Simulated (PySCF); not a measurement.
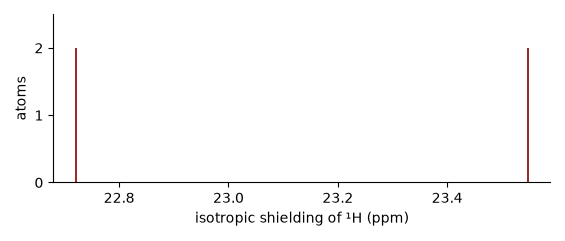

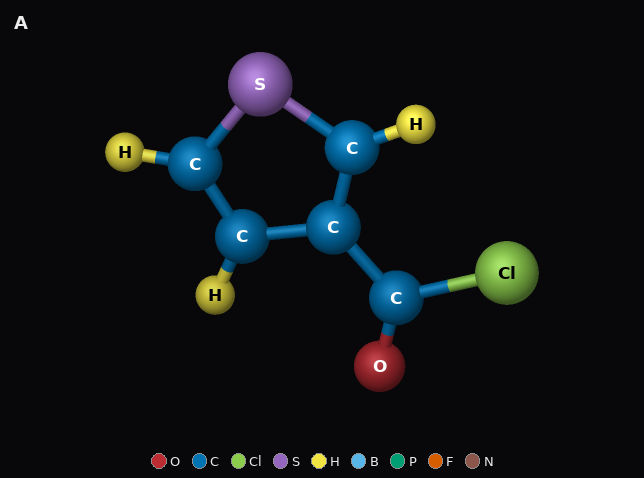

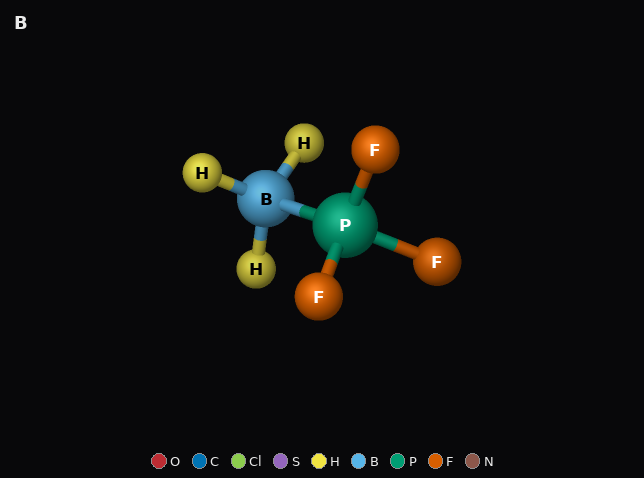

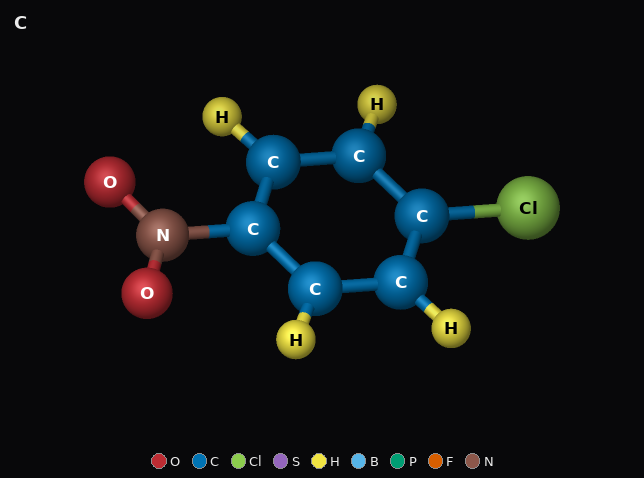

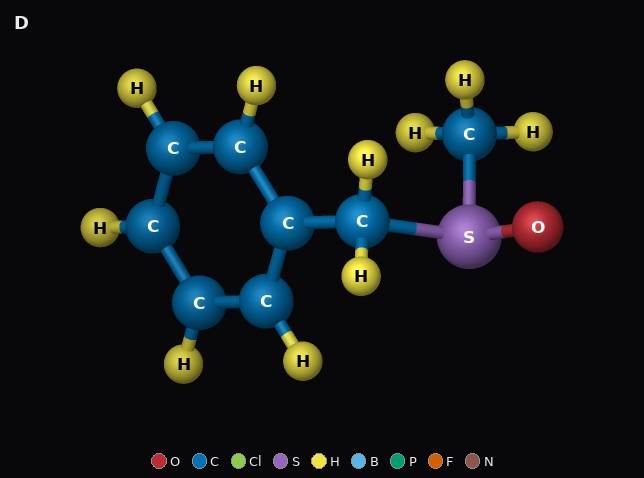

The sticks are computed shieldings of one of the molecules, for one fixed geometry (PBE0-D3(BJ)/def2-SVP) without averaging over rotations. Low shielding means a high chemical shift. Method: GIAO ωB97X-D/pcSseg-1 NMR shielding, non-relativistic, IEF-PCM chloroform (PySCF 2.14.0).

> Match the spectrum to a structure.

C, `O=[N+]([O-])c1ccc(Cl)cc1`. Its 4 H atoms give lines at 22.72 (2 atoms), 23.55 (2 atoms) ppm.

Time and hardware: 4 timed runs behind this (wB97X-D/pcSseg-1 NMR shielding; inputs of 8 to 20 atoms) took 6.2 to 57 s of wall time each, on one thread of Arm Neoverse V1. The hosts were shared with other jobs.
